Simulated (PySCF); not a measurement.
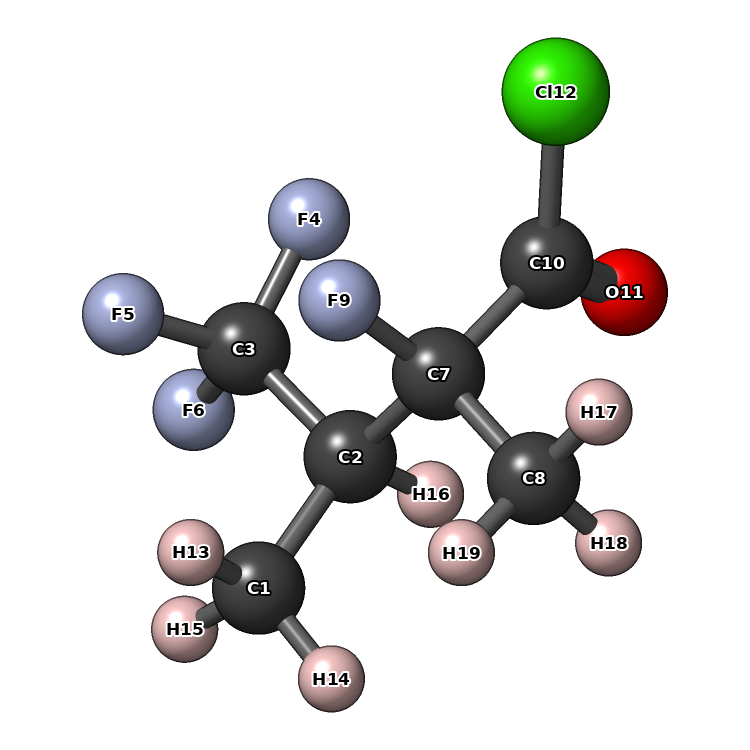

The thickness of each stick grows with its Mayer bond order. The computed structure is the end point of a GFN2-xTB optimisation. No frequency run is at hand to confirm it as a minimum. Computed with PBE0/pcSseg-1 (PySCF 2.14.0).

Which bond between heavy atoms has the highest Mayer bond order?

C10–O11, 2.04, at a length of 1.188 Å.

List the Mayer bond orders of C1–C2, C2–C3, C2–C7, C3–F4, C3–F5, C3–F6, C7–C8, C7–F9, C7–C10, C10–O11, C10–Cl12 (bonds between heavy atoms, one of each equivalent set).

| bond | Mayer order | length (Å) |
| --- | --- | --- |
| C1–C2 | 1.02 | 1.528 |
| C2–C3 | 0.98 | 1.531 |
| C2–C7 | 0.91 | 1.545 |
| C3–F4 | 0.99 | 1.341 |
| C3–F5 | 1.01 | 1.334 |
| C3–F6 | 0.99 | 1.343 |
| C7–C8 | 1.02 | 1.530 |
| C7–F9 | 0.90 | 1.376 |
| C7–C10 | 0.84 | 1.530 |
| C10–O11 | 2.04 | 1.188 |
| C10–Cl12 | 1.03 | 1.732 |

Cost: the PBE0/pcSseg-1 NMR shielding run behind this (19 atoms in its input) took 95 s on one thread of Intel Xeon Platinum 8259CL, with a peak memory of 1.1 GiB. The host was shared with other jobs.
